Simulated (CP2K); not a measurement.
**GeH4 (germane) at HF/3-21G**

What is the vertical ionisation energy of GeH4 (germane) at HF/3-21G? 

The calculation is run with CP2K 2026.2.

7 further runs of the same task are left out: 2 that didn't finish, 5 set aside as unsound or not needed.

### Step 1. The molecule

The species is GeH4 (5 atoms), meant as a singlet with charge 0. As SMILES, `[GeH4]`. The shape is that of a PBE0-D4/def2-TZVP optimisation.

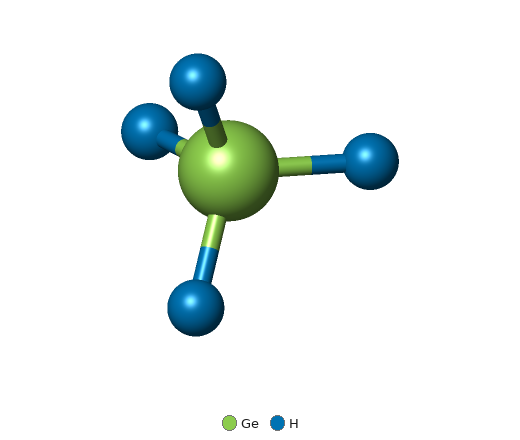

The structure, seen from a chosen angle (germanium green, hydrogen blue).

### Step 2. The energy at HF/3-21G

run.inp reads:

```
&FORCE_EVAL
 METHOD QUICKSTEP
 &DFT
  BASIS_SET_FILE_NAME ./3_21g.basis
  POTENTIAL_FILE_NAME POTENTIAL
  &QS
   METHOD GAPW
   EPS_DEFAULT 1.0E-10
  &END
  &MGRID
   CUTOFF 280
   REL_CUTOFF 50
   NGRIDS 4
  &END
  &POISSON
   PERIODIC NONE
   POISSON_SOLVER MULTIPOLE
  &END
  &SCF
   SCF_GUESS ATOMIC
   EPS_SCF 1.0E-06
   MAX_SCF 30
   &OT
    MINIMIZER DIIS
    PRECONDITIONER FULL_ALL
   &END
   &OUTER_SCF
    EPS_SCF 1.0E-06
    MAX_SCF 8
   &END
  &END
  &XC
   &XC_FUNCTIONAL NONE
   &END
   &HF
    FRACTION 1
    &SCREENING
     EPS_SCHWARZ 1.0E-10
    &END
    &MEMORY
     MAX_MEMORY 1050
    &END
   &END
  &END
  &PRINT
   &MOMENTS
    PERIODIC F
    REFERENCE COM
    MAX_MOMENT 1
   &END
   &MO_CUBES
    NLUMO 3
    NHOMO -1
    WRITE_CUBE F
   &END
   &LOWDIN ON
   &END
   &HIRSHFELD OFF
   &END
  &END
 &END
 &SUBSYS
  &CELL
   ABC 9.4 9.2 9.2
   PERIODIC NONE
  &END
  &COORD
   Ge     4.745450     4.250550     4.818200
   H      5.893450     3.494150     5.498800
   H      3.506550     4.220450     5.722400
   H      4.416150     3.581350     3.477600
   H      5.165150     5.705850     4.574100
  &END
  &KIND Ge
   BASIS_SET 3-21G
   POTENTIAL ALL
   LEBEDEV_GRID 194
   RADIAL_GRID 100
  &END
  &KIND H
   BASIS_SET 3-21G
   POTENTIAL ALL
   LEBEDEV_GRID 194
   RADIAL_GRID 100
  &END
 &END
&END

&GLOBAL
 PROJECT run
 RUN_TYPE ENERGY
 PRINT_LEVEL MEDIUM
&END
```

Run with:

```console
$ OMP_NUM_THREADS=1 cp2k.psmp -i run.inp -o run.out
```

What it wrote:

```text
CP2K| version string:                                       CP2K version 2026.2
[...]
 GLOBAL| Method name                                                        CP2K
[...]
 GLOBAL| Run type                                                         ENERGY
[...]
 DFT| Spin restricted Kohn-Sham (RKS) calculation                            RKS
 DFT| Multiplicity                                                             1
[...]
 DFT| Charge                                                                   0
[...]
 QS| Method:                                                                GAPW
[...]
 QS| Density cutoff [a.u.]:                                                140.0
[...]
 QS| Relative density cutoff [a.u.]:                                        25.0
[...]
                             - Atoms:                                          5
[...]
                             - Spherical basis functions:                     30
[...]
 Number of electrons:                                                         36
[...]
     1 OT DIIS     0.15E+00    0.5     1.16708130     -2014.4688286605 -2.01E+03
[...]
    11 OT DIIS     0.15E+00    0.2     0.00000080     -2067.6263685424  1.34E-09
  *** SCF run converged in    11 steps ***
[...]
  Overlap energy of the core charge distribution:               0.00002117152383
  Self energy of the core charge distribution:               -540.57720468075763
  Core Hamiltonian energy:                                  -1691.36727443274890
  Hartree energy:                                              81.89360146532397
  Exchange-correlation energy:                                  0.00000000000000
  Hartree-Fock Exchange energy:                               -78.80740382350335
[...]
                     Mulliken Population Analysis
 #  Atom  Element  Kind  Atomic population                           Net charge
       1     Ge       1         31.282231                              0.717769
       2     H        2          1.179678                             -0.179678
       3     H        2          1.179506                             -0.179506
       4     H        2          1.179414                             -0.179414
       5     H        2          1.179171                             -0.179171
 # Total charge                             36.000000                  0.000000
[...]
  Dipole moment [Debye]
    X=  0.3050262E-03 Y=  0.2806670E-02 Z= -0.1512804E-02  Total=      0.0032030
[...]
 HOMO - LUMO gap [eV] :   17.746554
 ENERGY| Total FORCE_EVAL ( QS ) energy [hartree]          -2067.626368542355976
[...]
```

Wall time 8.1 s (1 thread of Arm Neoverse V2, shared host); peak memory 0.44 GiB.

### Step 3. The doublet cation

calc.inp reads:

```
&FORCE_EVAL
    METHOD QS
    &DFT
        BASIS_SET_FILE_NAME ./3_21g.basis
        POTENTIAL_FILE_NAME POTENTIAL
        CHARGE 1
        MULTIPLICITY 2
        UKS T
        # Quickstep
        &QS
            METHOD GAPW
            EPS_DEFAULT 1.0E-10
        &END QS
        &MGRID
            CUTOFF 280
            REL_CUTOFF 50
            NGRIDS 4
        &END MGRID
        &POISSON
            PERIODIC NONE
            POISSON_SOLVER MULTIPOLE
        &END POISSON
        &SCF
            SCF_GUESS ATOMIC
            EPS_SCF 1.0E-06
            MAX_SCF 40
            &OT
                MINIMIZER DIIS
                PRECONDITIONER FULL_ALL
            &END OT
            &OUTER_SCF
                EPS_SCF 1.0E-06
                MAX_SCF 10
            &END OUTER_SCF
        &END SCF
        # exchange and correlation
        &XC
            &XC_FUNCTIONAL NONE
            &END XC_FUNCTIONAL
            # exact exchange
            &HF
                FRACTION 1
                &SCREENING
                    EPS_SCHWARZ 1.0E-10
                &END SCREENING
                &MEMORY
                    MAX_MEMORY 1050
                &END MEMORY
            &END HF
        &END XC
        # extra output
        &PRINT
            &MOMENTS
                PERIODIC F
                REFERENCE COM
                MAX_MOMENT 1
            &END MOMENTS
            &MO_CUBES
                NLUMO 3
                NHOMO -1
                WRITE_CUBE F
            &END MO_CUBES
            &LOWDIN ON
            &END LOWDIN
            &HIRSHFELD OFF
            &END HIRSHFELD
        &END PRINT
    &END DFT
    &SUBSYS
        &CELL
            ABC 9.4 9.2 9.2
            PERIODIC NONE
        &END CELL
        &COORD
            Ge     4.745450     4.250550     4.818200
            H      5.893450     3.494150     5.498800
            H      3.506550     4.220450     5.722400
            H      4.416150     3.581350     3.477600
            H      5.165150     5.705850     4.574100
        &END COORD
        &KIND Ge
            BASIS_SET 3-21G
            POTENTIAL ALL
            LEBEDEV_GRID 194
            RADIAL_GRID 100
        &END KIND
        &KIND H
            BASIS_SET 3-21G
            POTENTIAL ALL
            LEBEDEV_GRID 194
            RADIAL_GRID 100
        &END KIND
    &END SUBSYS
&END FORCE_EVAL

&GLOBAL
    PROJECT calc
    RUN_TYPE ENERGY
    PRINT_LEVEL MEDIUM
&END GLOBAL
```

Run with:

```console
$ OMP_NUM_THREADS=1 cp2k.psmp -i calc.inp -o calc.out
```

What it wrote:

```text
CP2K| version string:                                       CP2K version 2026.2
[...]
 GLOBAL| Method name                                                        CP2K
[...]
 GLOBAL| Run type                                                         ENERGY
[...]
 DFT| Spin unrestricted (spin-polarized) Kohn-Sham calculation               UKS
 DFT| Multiplicity                                                             2
[...]
 DFT| Charge                                                                   1
[...]
 QS| Method:                                                                GAPW
[...]
 QS| Density cutoff [a.u.]:                                                140.0
[...]
 QS| Relative density cutoff [a.u.]:                                        25.0
[...]
                             - Atoms:                                          5
[...]
                             - Spherical basis functions:                     30
[...]
 Number of electrons:                                                         18
[...]
     1 OT DIIS     0.15E+00    0.6     0.58683173     -2004.7096058577 -2.00E+03
[...]
    25 OT DIIS     0.15E+00    0.3     0.00000079     -2067.1944495537 -2.73E-09
  *** SCF run converged in    25 steps ***
[...]
  Overlap energy of the core charge distribution:               0.00002117152383
  Self energy of the core charge distribution:               -540.57720468075763
  Core Hamiltonian energy:                                  -1691.61047766794354
  Hartree energy:                                              82.27711984043120
  Exchange-correlation energy:                                  0.00000000000000
  Hartree-Fock Exchange energy:                               -78.53574472481790
[...]
                     Mulliken Population Analysis
 #  Atom  Element  Kind  Atomic population (alpha,beta) Net charge  Spin moment
       1     Ge       1        15.578767    15.555028     0.866204     0.023739
       2     H        2         0.544661     0.474909    -0.019570     0.069752
       3     H        2         0.786917     0.021538     0.191545     0.765380
       4     H        2         0.544843     0.474685    -0.019529     0.070158
       5     H        2         0.544811     0.473839    -0.018650     0.070972
 # Total charge and spin       18.000000    17.000000     1.000000     1.000000
[...]
  Dipole moment [Debye]
    X= -0.1718442E+01 Y= -0.3773767E-01 Z=  0.1252374E+01  Total=      2.1267132
[...]
 HOMO - LUMO gap [eV] :    8.551225
 ENERGY| Total FORCE_EVAL ( QS ) energy [hartree]          -2067.194449553699087
[...]
```

It took 19 s on 1 thread of Arm Neoverse V2, shared host; peak memory 0.46 GiB.

### Step 4. What came out

At HF/3-21G:

| quantity | value |
| --- | --- |
| singlet GeH4: total energy | -2067.62637 Eh |
| singlet GeH4: dipole moment | 0.00 D |
| singlet GeH4: HOMO energy | -12.80 eV |
| singlet GeH4: LUMO energy | 4.95 eV |
| singlet GeH4: HOMO–LUMO gap | 17.75 eV |
| doublet cation: total energy | -2067.19445 Eh |
| doublet cation: HOMO energy (highest over α and β) | -19.36 eV |
| doublet cation: LUMO energy (lowest over α and β) | -10.81 eV |
| doublet cation: ⟨S²⟩ | 0.760 |
| vertical ionisation energy (to the doublet cation) | 11.753 eV |

In words: Removing an electron at fixed nuclei costs 11.75 eV (1134 kJ/mol). The negative HOMO energy of the first species, 12.80 eV, lies 1.04 eV above that difference.
